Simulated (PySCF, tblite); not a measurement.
# C₃H₄N radical: changes of charge

Aim: compute the changes of charge of C₃H₄N radical (`C[CH]C#N`).

Computed with tblite 0.8.0 and PySCF 2.14.0 and routines of our own; the level stands in each step. Atoms count from 0.

### 1 The starting structure

8 atoms, charge 0, multiplicity 2; geometry from: start built from the parent or by distance geometry.

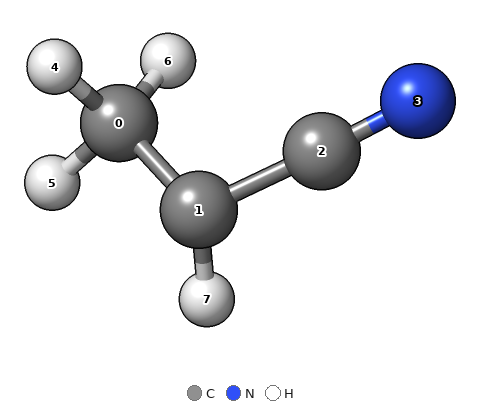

The starting geometry (carbon grey, nitrogen blue, hydrogen white).

### 2 Optimising the geometry with GFN2-xTB

What the job is given:

```
{"job": {"kind": "relax", "xc": "GFN2-xTB", "basis": "xTB"}, "charge": 0, "multiplicity": 2}
C     -0.806500     0.355600     0.032900
C      0.192600    -0.631500     0.440700
C      1.529900    -0.147900     0.080400
N      2.566500     0.277200    -0.236600
H     -1.102900     1.045900     0.880300
H     -1.758800    -0.215600    -0.195800
H     -0.569200     0.936300    -0.880100
H     -0.033400    -1.601200    -0.015500
```

The run is started by

```
OMP_NUM_THREADS=1 python redox_run.py task.json out
```

The driver reads the jobs from task.json and runs them one after another.

What it wrote:

```text
step      E/eV     max force
  0    -306.08125    3.987
  1    -306.39283    2.213
  2    -306.48589    3.115
  3    -306.55877    2.913
  4    -306.62372    0.737
  5    -306.66056    0.572
  6    -306.70455    1.033
  7    -306.73425    1.050
  8    -306.76901    0.627
  9    -306.79737    0.407
 10    -306.81661    0.368
 11    -306.82532    0.247
 12    -306.82945    0.196
 13    -306.83312    0.145
 14    -306.83568    0.180
 15    -306.83704    0.122
 16    -306.83778    0.075
 17    -306.83836    0.086
 18    -306.83883    0.074
 19    -306.83922    0.062
 20    -306.83947    0.055
 21    -306.83971    0.047
 22    -306.83991    0.055
 23    -306.84011    0.044
 24    -306.84029    0.044
 25    -306.84047    0.048
 26    -306.84066    0.054
 27    -306.84085    0.047
 28    -306.84105    0.039
 29    -306.84121    0.040
 30    -306.84132    0.033
 31    -306.84138    0.021
 32    -306.84142    0.016
 33    -306.84145    0.026
 34    -306.84150    0.035
 35    -306.84155    0.032
 36    -306.84162    0.036
 37    -306.84173    0.043
 38    -306.84196    0.085
 39    -306.84251    0.189
 40    -306.84349    0.372
 41    -306.84510    0.405
 42    -306.84932    0.277
 43    -306.84907    0.349
 44    -306.85322    0.118
 45    -306.85440    0.204
 46    -306.85605    0.133
 47    -306.85894    0.146
 48    -306.85918    0.159
 49    -306.86037    0.088
 50    -306.86057    0.059
 51    -306.86092    0.039
 52    -306.86121    0.068
 53    -306.86139    0.032
 54    -306.86153    0.025
 55    -306.86161    0.025
 56    -306.86167    0.021
 57    -306.86171    0.019
 58    -306.86174    0.009
```

Relaxation path: (not every step is listed)

```tsv
step	energy from step 0 (eV)	largest force (eV/Å)
0	0.0000	3.9870
1	-0.3116	2.2134
2	-0.4046	3.1149
3	-0.4775	2.9126
4	-0.5425	0.7372
5	-0.5793	0.5716
6	-0.6233	1.0333
7	-0.6530	1.0503
8	-0.6878	0.6266
12	-0.7482	0.1958
16	-0.7565	0.0745
20	-0.7582	0.0553
24	-0.7590	0.0441
28	-0.7598	0.0387
32	-0.7602	0.0163
36	-0.7604	0.0355
40	-0.7622	0.3720
44	-0.7720	0.1182
48	-0.7779	0.1589
52	-0.7800	0.0680
53	-0.7801	0.0323
54	-0.7803	0.0253
55	-0.7804	0.0245
56	-0.7804	0.0207
57	-0.7805	0.0193
58	-0.7805	0.0092
```

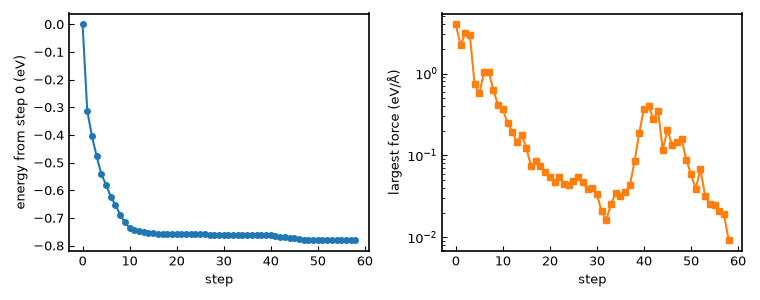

Energy and largest force along the relaxation.

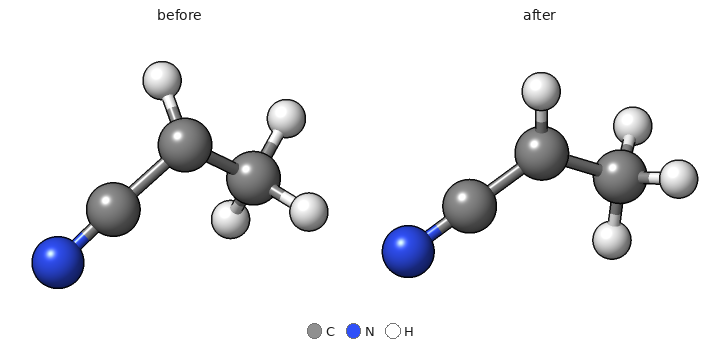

The geometry before (left) and after (right).

Distances of close pairs at the start and the end, largest changes first:

```tsv
bond	before (Å)	after (Å)	change (Å)
C1–C2	1.467	1.362	-0.105
C0–H5	1.134	1.093	-0.040
C0–H4	1.132	1.093	-0.039
C0–H6	1.108	1.087	-0.020
C0–C1	1.462	1.478	+0.015
C1–H7	1.095	1.080	-0.015
C2–N3	1.164	1.162	-0.003
```

The end geometry stands in the next job.

### 3 Vibrational analysis with GFN2-xTB

What the job is given:

```
{"job": {"kind": "ir", "xc": "GFN2-xTB", "basis": "xTB"}, "charge": 0, "multiplicity": 2}
C     -0.889153     0.370559    -0.028388
C      0.260039    -0.521857     0.231109
C      1.535530    -0.202568    -0.124060
N      2.621880     0.073271    -0.428948
H     -1.387409     0.627054     0.910477
H     -1.632813    -0.142159    -0.644548
H     -0.577515     1.284153    -0.529073
H      0.087556    -1.469628     0.719781
```

What it wrote:

```text
mode    cm-1     km/mol
  1     104.5      0.25
  2     203.7      4.83
  3     379.2      8.21
  4     547.4      5.08
  5     592.1     19.88
  6     917.8     14.05
  7     971.5      8.09
  8    1070.3      1.67
  9    1158.2      6.24
 10    1353.1     26.05
 11    1382.1      9.95
 12    1442.6      8.43
 13    1468.0      8.57
 14    2217.7     68.48
 15    2942.7      9.92
 16    2969.9      9.24
 17    3046.4      7.98
 18    3073.4     17.15
ZPE 154.561  H(298)-E 170.083  G(298)-E 82.155 kJ/mol  S 294.91 J/(mol K)
```

The strongest bands and the atoms that carry them (share of the mass-weighted mode):

```tsv
cm⁻¹	km/mol	atoms
592	19.9	H7 58 %, C1 26 %
918	14.1	C0 24 %, H4 15 %, H5 15 %, C1 14 %
1353	26.1	C1 56 %, H7 13 %
1382	9.9	H4 32 %, H5 32 %, H6 20 %, C0 14 %
2218	68.5	C2 62 %, N3 37 %
2943	9.9	H5 46 %, H4 46 %
2970	9.2	H4 48 %, H5 48 %
3073	17.1	H7 87 %
```

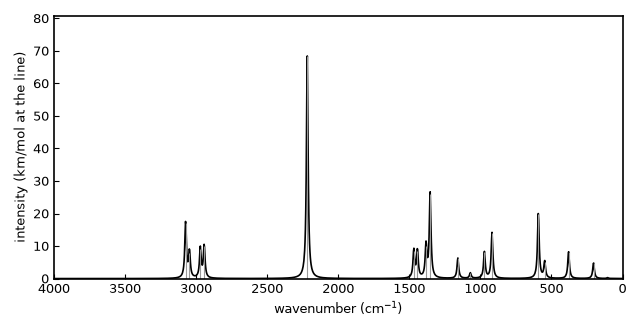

The infrared spectrum from these modes, unscaled. Lines are broadened to a width of 14 cm⁻¹ (Lorentzian).

### 4 Relaxing the molecule at PBE0-D3(BJ)/ma-def2-SVP

The job, as its differences from that of step 3:

```diff
@@ -1,2 +1,2 @@
-{"job": {"kind": "ir", "xc": "GFN2-xTB", "basis": "xTB"}, "charge": 0, "multiplicity": 2}
+{"job": {"xc": "PBE0", "basis": "ma-def2-SVP", "d3": "d3bj", "grid": 1, "kind": "geom"}, "charge": 0, "multiplicity": 2}
 C     -0.889153     0.370559    -0.028388
```

What it wrote:

```text
step   0  E = -171.08682422  max force = 0.025240
step   1  E = -171.08821377  max force = 0.002586
step   2  E = -171.08822529  max force = 0.000244
optimisation converged
```

It took 6.9 s on 1 thread of Intel Xeon 6975P-C, shared host.

Along the way:

```tsv
step	energy from step 0 (eV)	largest force component (eV/Å)
0	0.0000	1.2979
1	-0.0378	0.1330
2	-0.0381	0.0125
```

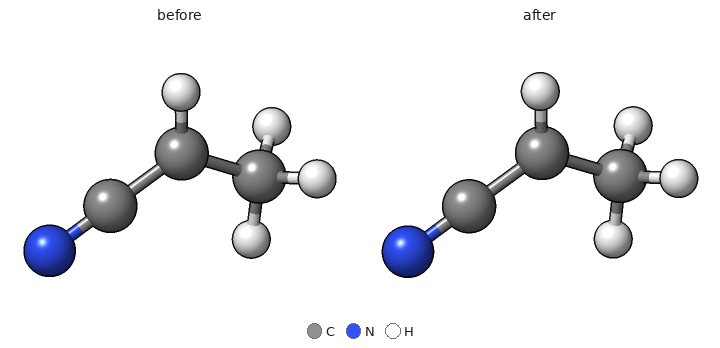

Before and after, at one scale.

Distances of close pairs at the start and the end, largest changes first:

```tsv
bond	before (Å)	after (Å)	change (Å)
C1–C2	1.362	1.389	+0.027
C1–H7	1.080	1.095	+0.014
C2–N3	1.162	1.172	+0.010
C0–H4	1.093	1.104	+0.010
C0–H6	1.087	1.098	+0.010
C0–H5	1.093	1.104	+0.010
C0–C1	1.478	1.487	+0.009
```

The end geometry stands in the next job.

```tsv
at the end point	value
point group (found at 0.08 Å tolerance)	Cs
rotational constants (GHz, main isotopes)	39.360, 4.572, 4.203
dipole moment (D)	4.16
⟨S²⟩	0.771
```

### 5 Harmonic vibrations (C₃H₄N radical): PBE0-D3(BJ)/ma-def2-SVP

What the job is given:

```
{"job": {"xc": "PBE0", "basis": "ma-def2-SVP", "d3": "d3bj", "grid": 2, "kind": "hessian"}, "charge": 0, "multiplicity": 2}
C     -0.901864     0.369107    -0.026418
C      0.257934    -0.524498     0.230841
C      1.561115    -0.204417    -0.127904
N      2.656572     0.076610    -0.435493
H     -1.406213     0.633463     0.919090
H     -1.655578    -0.141819    -0.650016
H     -0.603078     1.296572    -0.531797
H      0.102414    -1.487818     0.726929
```

What it wrote:

```text
coarse grid: 6800 points
cycle   1  E = -171.0239076371  dE =  3.235e-01  |g| = 2.606e-01  |ddm| = 2.290e+00
cycle   2  E = -170.8933337299  dE =  1.306e-01  |g| = 5.937e-01  |ddm| = 8.313e-01
cycle   3  E = -171.0634632584  dE = -1.701e-01  |g| = 5.440e-02  |ddm| = 5.016e-01
cycle   4  E = -171.0649916722  dE = -1.528e-03  |g| = 2.636e-02  |ddm| = 7.822e-02
cycle   5  E = -171.0655039329  dE = -5.123e-04  |g| = 6.713e-03  |ddm| = 4.047e-02
cycle   6  E = -171.0655698071  dE = -6.587e-05  |g| = 3.763e-03  |ddm| = 1.547e-02
cycle   7  E = -171.0655939387  dE = -2.413e-05  |g| = 1.457e-03  |ddm| = 9.333e-03
cycle   8  E = -171.0655997003  dE = -5.762e-06  |g| = 8.041e-04  |ddm| = 4.829e-03
final grid: 66104 points
cycle   9  E = -171.0882259807  dE = -1.327e-05  |g| = 3.437e-03  |ddm| = 2.123e-02
cycle  10  E = -171.0882262357  dE = -2.550e-07  |g| = 3.577e-03  |ddm| = 7.337e-03
cycle  11  E = -171.0882329642  dE = -6.728e-06  |g| = 3.689e-04  |ddm| = 3.666e-03
cycle  12  E = -171.0882331158  dE = -1.516e-07  |g| = 1.900e-04  |ddm| = 6.163e-04
cycle  13  E = -171.0882332481  dE = -1.324e-07  |g| = 8.515e-05  |ddm| = 8.298e-04
cycle  14  E = -171.0882332681  dE = -2.001e-08  |g| = 5.708e-05  |ddm| = 3.914e-04
cycle  15  E = -171.0882332699  dE = -1.718e-09  |g| = 3.571e-05  |ddm| = 9.194e-05
cycle  16  E = -171.0882332706  dE = -7.228e-10  |g| = 1.028e-05  |ddm| = 5.026e-05
cycle  17  E = -171.0882332706  dE = -6.963e-11  |g| = 2.078e-06  |ddm| = 1.588e-05
converged SCF energy = -171.0882332706

mode    cm-1
  1      50.2
  2     219.2
  3     410.8
  4     572.1
  5     593.5
  6     870.9
  7     976.6
  8    1087.7
  9    1158.3
 10    1371.3
 11    1387.4
 12    1440.4
 13    1470.1
 14    2191.4
 15    3038.9
 16    3111.4
 17    3179.1
 18    3209.2
ZPE 157.540  H(298)-E 173.177  G(298)-E 84.894 kJ/mol  S 296.10 J/(mol K)
```

Run time: 95 s. Hardware: 1 thread of Intel Xeon 6975P-C, shared host; peak memory 1.5 GiB.

Zero-point energy 157.54 kJ/mol (xTB gave 154.56).

### 6 Single point (C3H4N radical): wB97X-D3(BJ)/ma-def2-TZVP

Geometry: PBE0-D3(BJ)/ma-def2-SVP.

The job, as its differences from that of step 5:

```diff
@@ -1,2 +1,2 @@
-{"job": {"xc": "PBE0", "basis": "ma-def2-SVP", "d3": "d3bj", "grid": 2, "kind": "hessian"}, "charge": 0, "multiplicity": 2}
+{"job": {"kind": "sp", "xc": "wB97X", "basis": "ma-def2-TZVP", "d3": "d3bj", "grid": 2}, "charge": 0, "multiplicity": 2}
 C     -0.901864     0.369107    -0.026418
```

What it wrote:

```text
coarse grid: 6800 points
cycle   1  E = -171.4889211080  dE =  4.426e-01  |g| = 3.401e-01  |ddm| = 1.500e+00
cycle   2  E = -171.4373724011  dE =  5.155e-02  |g| = 5.310e-01  |ddm| = 5.788e-01
cycle   3  E = -171.5573934309  dE = -1.200e-01  |g| = 3.241e-02  |ddm| = 2.901e-01
cycle   4  E = -171.5586902482  dE = -1.297e-03  |g| = 1.394e-02  |ddm| = 6.058e-02
cycle   5  E = -171.5589573311  dE = -2.671e-04  |g| = 7.448e-03  |ddm| = 2.046e-02
cycle   6  E = -171.5590469504  dE = -8.962e-05  |g| = 3.257e-03  |ddm| = 1.166e-02
cycle   7  E = -171.5590775428  dE = -3.059e-05  |g| = 1.461e-03  |ddm| = 7.547e-03
cycle   8  E = -171.5590845704  dE = -7.028e-06  |g| = 8.317e-04  |ddm| = 3.273e-03
final grid: 66104 points
cycle   9  E = -171.5466248891  dE = -2.798e-05  |g| = 1.378e-03  |ddm| = 4.244e-02
cycle  10  E = -171.5466268451  dE = -1.956e-06  |g| = 8.075e-04  |ddm| = 2.746e-03
cycle  11  E = -171.5466276035  dE = -7.584e-07  |g| = 4.791e-04  |ddm| = 8.103e-04
cycle  12  E = -171.5466282544  dE = -6.509e-07  |g| = 3.261e-04  |ddm| = 8.552e-04
cycle  13  E = -171.5466285506  dE = -2.962e-07  |g| = 2.430e-04  |ddm| = 6.687e-04
cycle  14  E = -171.5466287059  dE = -1.552e-07  |g| = 5.164e-05  |ddm| = 6.843e-04
cycle  15  E = -171.5466287112  dE = -5.353e-09  |g| = 1.582e-05  |ddm| = 1.250e-04
converged SCF energy = -171.5466287112
```

Run time: 6.3 s. Hardware: 1 thread of Intel Xeon 6975P-C, shared host; peak memory 0.59 GiB.

### 7 Single point (C3H4N−): wB97X-D3(BJ)/ma-def2-TZVP

Geometry: PBE0-D3(BJ)/ma-def2-SVP, that of another charge or spin state.

The job, as its differences from that of step 6:

```diff
@@ -1,2 +1,2 @@
-{"job": {"kind": "sp", "xc": "wB97X", "basis": "ma-def2-TZVP", "d3": "d3bj", "grid": 2}, "charge": 0, "multiplicity": 2}
+{"job": {"kind": "sp", "xc": "wB97X", "basis": "ma-def2-TZVP", "d3": "d3bj", "grid": 2}, "charge": -1, "multiplicity": 1}
 C     -0.901864     0.369107    -0.026418
```

What it wrote:

```text
coarse grid: 6800 points
cycle   1  E = -171.5178650955  dE =  4.137e-01  |g| = 5.280e-01  |ddm| = 2.157e+00
cycle   2  E = -171.5171422052  dE =  7.229e-04  |g| = 6.416e-01  |ddm| = 1.074e+00
cycle   3  E = -171.5998216894  dE = -8.268e-02  |g| = 9.074e-02  |ddm| = 4.541e-01
cycle   4  E = -171.6016810659  dE = -1.859e-03  |g| = 3.682e-02  |ddm| = 9.416e-02
cycle   5  E = -171.6020611962  dE = -3.801e-04  |g| = 6.111e-03  |ddm| = 6.884e-02
cycle   6  E = -171.6020789232  dE = -1.773e-05  |g| = 2.945e-03  |ddm| = 2.043e-02
cycle   7  E = -171.6020836689  dE = -4.746e-06  |g| = 8.010e-04  |ddm| = 1.077e-02
final grid: 66104 points
cycle   8  E = -171.5897065860  dE = -2.537e-05  |g| = 1.808e-03  |ddm| = 6.531e-02
cycle   9  E = -171.5897072243  dE = -6.383e-07  |g| = 1.210e-03  |ddm| = 6.346e-03
cycle  10  E = -171.5897075505  dE = -3.262e-07  |g| = 4.443e-04  |ddm| = 1.897e-03
cycle  11  E = -171.5897075999  dE = -4.939e-08  |g| = 2.430e-04  |ddm| = 1.658e-03
cycle  12  E = -171.5897076174  dE = -1.749e-08  |g| = 4.069e-05  |ddm| = 1.066e-03
cycle  13  E = -171.5897076201  dE = -2.749e-09  |g| = 2.366e-05  |ddm| = 9.587e-04
converged SCF energy = -171.5897076201
```

Wall time 3.4 s (1 thread of Intel Xeon 6975P-C, shared host); peak memory 0.59 GiB.

### 8 Geometry optimisation with GFN2-xTB

This step treats C3H4N−, `CC=C=[N-]`.

What the job is given:

```
{"job": {"kind": "relax", "xc": "GFN2-xTB", "basis": "xTB"}, "charge": -1, "multiplicity": 1}
C     -0.885600     0.363000    -0.031700
C      0.247200    -0.515800     0.207800
C      1.578600    -0.212000    -0.124700
N      2.654100     0.091200    -0.456100
H     -1.409400     0.629600     0.930400
H     -1.666600    -0.143500    -0.658800
H     -0.602700     1.302400    -0.542800
H      0.113900    -1.478800     0.732000
```

What it wrote:

```text
step      E/eV     max force
  0    -312.49239    3.897
  1    -312.42847    7.408
  2    -312.63895    0.647
  3    -312.64598    0.239
  4    -312.64973    0.216
  5    -312.65213    0.083
  6    -312.65253    0.076
  7    -312.65320    0.057
  8    -312.65343    0.056
  9    -312.65366    0.044
 10    -312.65380    0.038
 11    -312.65391    0.032
 12    -312.65397    0.022
 13    -312.65400    0.023
 14    -312.65402    0.019
 15    -312.65406    0.018
 16    -312.65408    0.015
 17    -312.65411    0.016
 18    -312.65413    0.017
 19    -312.65416    0.019
 20    -312.65420    0.021
 21    -312.65422    0.015
 22    -312.65423    0.010
 23    -312.61365    1.014
 24    -312.64304    0.870
 25    -312.64058    1.576
 26    -312.65688    0.201
 27    -312.65786    0.077
 28    -312.65811    0.031
 29    -312.65817    0.029
 30    -312.65829    0.032
 31    -312.65834    0.029
 32    -312.65838    0.023
 33    -312.65842    0.022
 34    -312.65848    0.027
 35    -312.65853    0.025
 36    -312.65858    0.025
 37    -312.65863    0.029
 38    -312.65868    0.028
 39    -312.65872    0.025
 40    -312.65875    0.017
 41    -312.65878    0.019
 42    -312.65880    0.023
 43    -312.65884    0.026
 44    -312.65888    0.023
 45    -312.65891    0.015
 46    -312.65893    0.015
 47    -312.65895    0.021
 48    -312.65900    0.028
 49    -312.65906    0.032
 50    -312.65913    0.028
 51    -312.65921    0.029
 52    -312.65932    0.041
 53    -312.65947    0.058
 54    -312.65964    0.055
 55    -312.65976    0.030
 56    -312.65979    0.012
 57    -312.65980    0.009
```

The steps of the relaxation: (not every step is listed) (the energy doesn't fall at every step)

```tsv
step	energy from step 0 (eV)	largest force (eV/Å)
0	0.0000	3.8966
1	0.0639	7.4079
2	-0.1466	0.6474
3	-0.1536	0.2393
4	-0.1573	0.2165
5	-0.1597	0.0835
6	-0.1601	0.0755
7	-0.1608	0.0570
8	-0.1610	0.0563
12	-0.1616	0.0219
16	-0.1617	0.0148
20	-0.1618	0.0208
24	-0.1506	0.8705
28	-0.1657	0.0313
32	-0.1660	0.0228
36	-0.1662	0.0245
40	-0.1664	0.0175
44	-0.1665	0.0234
48	-0.1666	0.0278
52	-0.1669	0.0412
53	-0.1671	0.0576
54	-0.1673	0.0545
55	-0.1674	0.0297
56	-0.1674	0.0122
57	-0.1674	0.0086
```

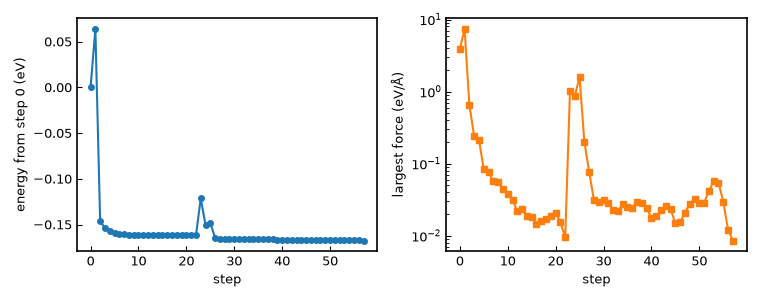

Energy and force, step by step.

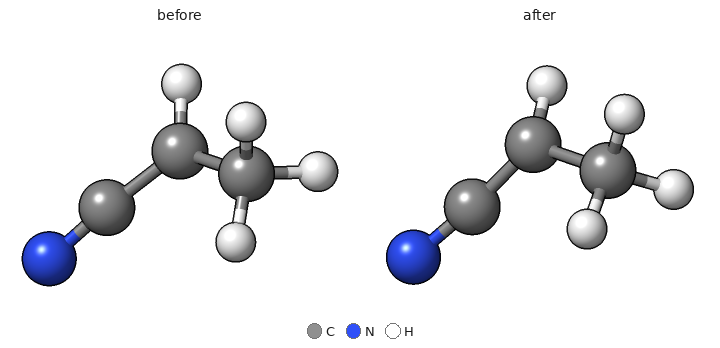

Before and after, at one scale.

Close pairs (by a distance rule), those that changed most:

```tsv
bond	before (Å)	after (Å)	change (Å)
C1–C2	1.406	1.351	-0.055
C0–C1	1.454	1.502	+0.048
C0–H4	1.127	1.103	-0.025
C0–H6	1.106	1.094	-0.013
C2–N3	1.166	1.178	+0.013
C1–H7	1.105	1.092	-0.013
C0–H5	1.122	1.113	-0.009
```

The final coordinates are the input of the step that follows.

### 9 Harmonic vibrations with GFN2-xTB

What the job is given:

```
{"job": {"kind": "ir", "xc": "GFN2-xTB", "basis": "xTB"}, "charge": -1, "multiplicity": 1}
C     -0.894710     0.340926    -0.041087
C      0.302729    -0.490643     0.319477
C      1.525487    -0.216444    -0.184417
N      2.623213     0.056815    -0.513314
H     -1.607249     0.414981     0.797411
H     -1.482921    -0.044528    -0.904326
H     -0.585101     1.357296    -0.299948
H      0.096870    -1.522294     0.612309
```

What it wrote:

```text
mode    cm-1     km/mol
  1     120.9      1.62
  2     209.8      9.18
  3     363.2     69.84
  4     457.8     20.80
  5     577.3      5.89
  6     922.8      6.25
  7    1030.1     13.07
  8    1060.9      1.74
  9    1172.1     25.31
 10    1379.9     19.56
 11    1411.5     57.28
 12    1510.7      6.87
 13    1545.1     21.34
 14    2271.1    798.08
 15    2635.1    320.27
 16    2813.3    240.47
 17    2893.7    247.78
 18    2952.5    110.88
ZPE 151.494  H(298)-E 167.113  G(298)-E 80.777 kJ/mol  S 289.57 J/(mol K)
```

The strongest bands and the atoms that carry them (share of the mass-weighted mode):

```tsv
cm⁻¹	km/mol	atoms
363	69.8	H7 44 %, C2 22 %, C1 22 %
1172	25.3	H7 61 %, C1 12 %
1412	57.3	H4 27 %, H5 25 %, H6 22 %, C1 12 %
2271	798.1	C2 65 %, N3 31 %
2635	320.3	H5 88 %
2813	240.5	H4 89 %
2894	247.8	H7 92 %
2952	110.9	H6 93 %
```

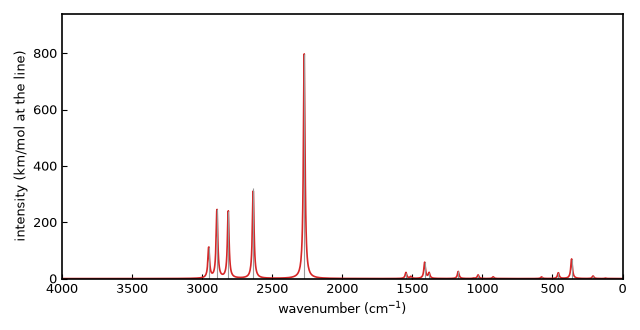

The infrared spectrum from these modes, unscaled. Lines are broadened to a width of 14 cm⁻¹ (Lorentzian).

[end of part 1 of 4]
